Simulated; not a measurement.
# A vibronic line shape

A model of a colour centre with displaced harmonic modes; the modes are chosen for illustration and stand for no material. The left panel shows one vibration and how strongly an electronic transition excites it, the right one the spectrum that follows at 200 K. The transition without any vibration lies at 5.996 eV (dashed).

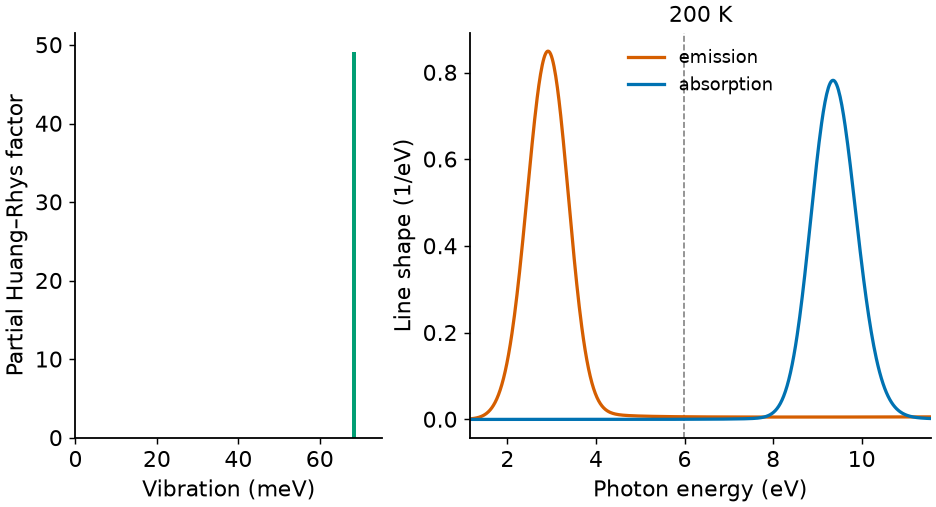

The Huang–Rhys factor is 49.10, the mean number of quanta that the transition leaves behind at low temperature, and the relaxation energy 3.36 eV. At absolute zero the zero-phonon line has a share exp(−49.10) = 4.7 × 10⁻²² of the line shape, before the factor of the photon energy that emission and absorption add, so the spectrum is all sideband. Emission peaks at 2.919 eV and absorption at 9.360 eV, on either side of the zero-phonon line.

Unless a measurement is named, the values are calculated.

The run (sum-sidebands (post-processing)) took 2.7 s on 1 thread of Arm Neoverse N1, shared host.
